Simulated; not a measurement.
# InCl3 (charge +1): single-point calculation

System: InCl3, charge +1, multiplicity 2.
Method: HF/def2-SVP, UHF, core potentials def2-SVP.

The geometry was optimised with B3LYP/def2-SVP.

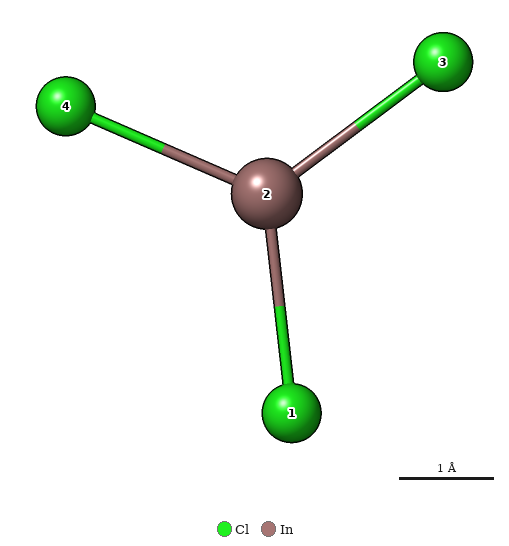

**Figure 1.** The structure (ball-and-stick view, seen on its broad side; atoms are numbered from 1 in the order of the input). Sticks mark near contacts. Bond lengths as drawn: Cl–In 2.37 Å.

Key numbers:

```csv
quantity,value
outcome,converged
total energy,−1567.034081 hartree
basis functions,80
⟨S²⟩,0.757
SCF solution under orbital rotations,stable
hardware,"1 thread of Intel Xeon (Sapphire Rapids), 32 GiB of memory available, shared host"
wall time,13 s
peak memory,0.23 GiB
```

The input:
```yaml
crystal:
  periodic: [false, false, false]
  atoms:
    - {symbol: Cl, position_ang: [-0.209743, 0.538771, 2.284812]}
    - {symbol: In, position_ang: [0.014079, -0.014946, -0.005270]}
    - {symbol: Cl, position_ang: [1.048160, -2.048355, -0.634910]}
    - {symbol: Cl, position_ang: [-0.797096, 1.464330, -1.664833]}
basis:
  gaussian: {orbitals: def2-SVP}
total_charge: 1
magnetization: {spin_polarized: true, initial_magnetization: 1}
hamiltonian: {xc: hf}
```

Launched with:
```bash
dft run in.yaml --threads 1 --pin off --max-ram 3480MiB --events-out events.jsonl --progress --plain --runs-dir runs
```

The program's output:
```
Functional definition: HF
  name "HF"
  exchange = exact_x
  correlation = 0
813 factors; integrals over basis functions are off by at most 2.6e-4 eV
mean field evaluation 1: about -42638.3771 eV, gradient 1.5e1 eV
mean field evaluation 2: about -42638.3938 eV, gradient 1.5e1 eV
mean field evaluation 4: about -42640.0193 eV, gradient 1.2e0 eV
mean field evaluation 8: about -42640.0389 eV, gradient 1.7e-1 eV
mean field evaluation 16: about -42641.1696 eV, gradient 1.5e-3 eV
mean field evaluation 32: about -42641.1128 eV, gradient 1.4e-1 eV
mean field evaluation 64: about -42639.8062 eV, gradient 4.6e0 eV
mean field evaluation 96: about -42640.2883 eV, gradient 8.0e-1 eV
mean field evaluation 128: about -42639.8260 eV, gradient 3.4e-1 eV
mean field evaluation 160: about -42640.1647 eV, gradient 3.5e-1 eV
mean field evaluation 192: about -42639.2696 eV, gradient 9.6e-1 eV
mean field evaluation 224: about -42640.0394 eV, gradient 2.0e-5 eV
mean field -42641.16963505 eV, -1567.0340808653 hartree, gradient 6.3e-6 eV, S^2 0.756958; 5 other end points of the search recorded, 0 dependent functions left out
reference -42641.16963505 eV, -1567.0340808653 hartree; 36, 35 occupied and 44, 45 virtual orbitals, 813 factors
Total energy: -42641.16963505 eV, -1567.0340808653 hartree
```
